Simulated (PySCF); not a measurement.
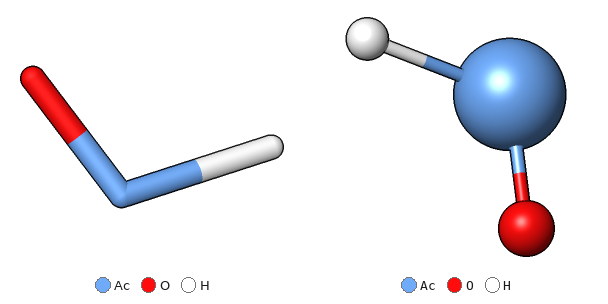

Two views of one molecule.

The species is neutral and a spin singlet. The computed structure is the end point of a PBE0/RSC97/def2-TZVP with core potentials optimisation.

What is the molecular formula?

Answer. AcHO, 3 atoms: 1 actinium, 1 hydrogen and 1 oxygen.

Count the bonded pairs by element.

Answer. 1 Ac–O, 1 Ac–H. Sticks follow a distance rule.

Give the symmetry (Schoenflies symbol).

Answer. Cs.

The parts below concern this one geometry. Atoms keep their numbers from picture to picture.

## Dipole moment

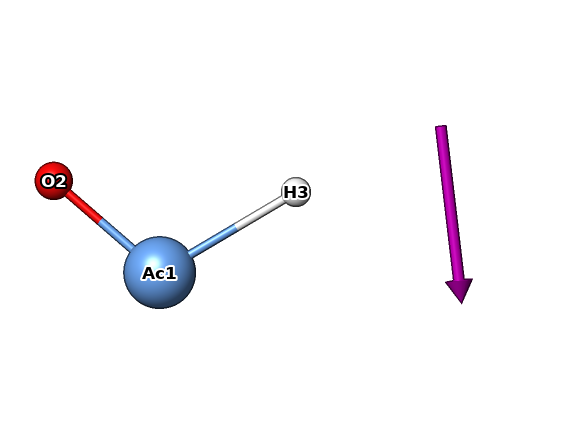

The arrow beside the molecule shows the direction of the dipole moment, from the negative to the positive end (its length means nothing). Properties computed with RKS-based PBE0, Ac Stuttgart RSC 1997 with ECP60, O def2-TZVP, H def2-TZVP; scalar-relativistic core potentials; density fitting (PySCF 2.14.0).

How large is the dipole moment?

Answer. 7.59 D; it points from the side of O2 to the side of Ac1 (the outermost atoms at the two ends).

## Vibrations

Harmonic vibrations computed with RKS-based PBE0, Ac Stuttgart RSC 1997 with ECP60, O def2-TZVP, H def2-TZVP; scalar-relativistic core potentials; density fitting (PySCF 2.14.0) at a stationary point of the same level.

How many vibrational modes are there, and where do they lie?

Answer. 3 modes: 345, 774, 1267 cm⁻¹.

## Charges

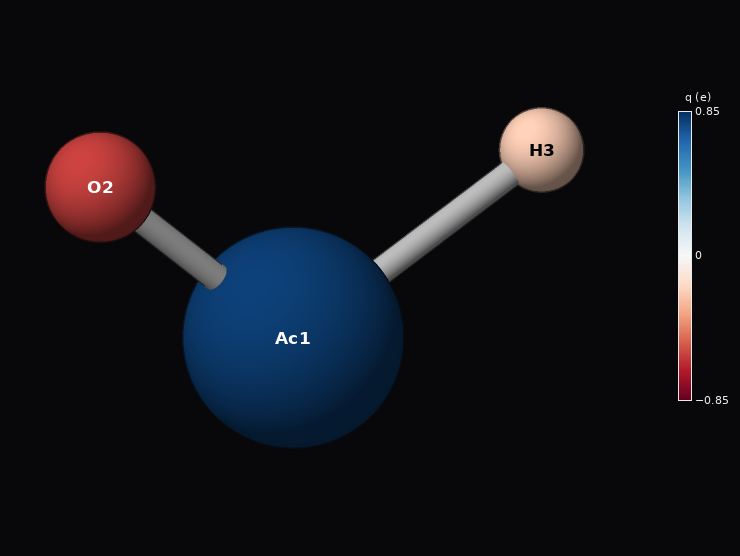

Atoms are coloured by their Mulliken charges. Method: RKS-based PBE0, Ac Stuttgart RSC 1997 with ECP60, O def2-TZVP, H def2-TZVP; scalar-relativistic core potentials; density fitting (PySCF 2.14.0).

List the Mulliken charges.

```tsv
atom	value (e)
Ac1	0.80
O2	−0.58
H3	−0.22
```

Mulliken values depend strongly on the basis set and can even reverse the polarity of a bond. The search tried a few shapes and spins; others may lie lower.

The PySCF run behind this (3 atoms in its input) took 48 s of wall time on 4 threads (processor not recorded).
